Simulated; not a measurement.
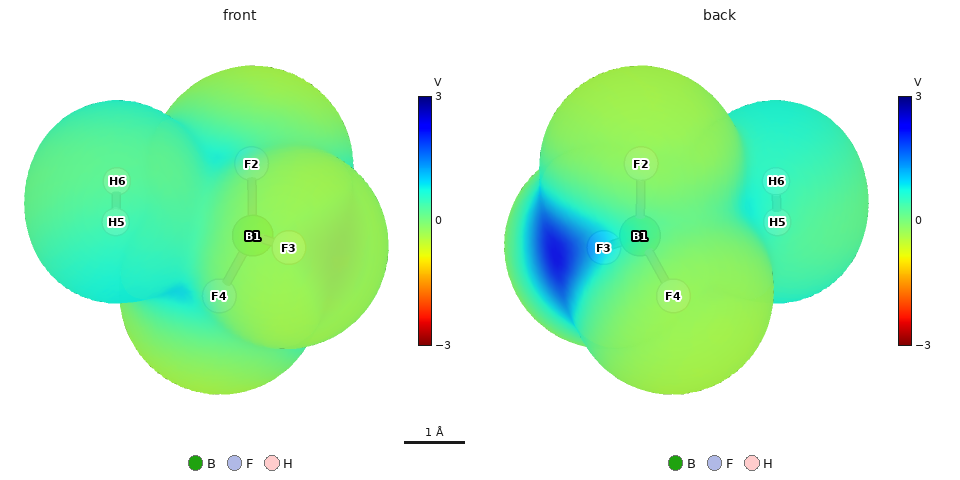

BF3···H2. The electrostatic potential painted on the density surface at 0.001 e/bohr³, seen from the front and from behind; the colour scale runs from red (negative) to blue (positive).

The calculation used RKS PBE0-D4/def2-SVPD.

```xyz
6

B    -0.0065    0.4013    0.0459
F    -0.0142    0.8402    1.2854
F     1.1347    0.2295   -0.5832
F    -1.1410    0.1645   -0.5741
H     0.0793   -2.2283    0.6299
H     0.0591   -1.9331    1.3304
```

> Where is the surface potential most negative and most positive?

The most negative region (about −0.4 V, or −9 kcal/mol for a unit charge) lies over F2, F3 and F4, the most positive (about +2.1 V, or +48 kcal/mol for a unit charge) over B1.

A run of the PBE0-D4/def2-SVPD relaxation behind this (6 atoms in its input) took 9.8 s on 2 threads of Arm Neoverse V1, with a peak memory of 0.17 GiB. The host was shared, and the program was a development build.
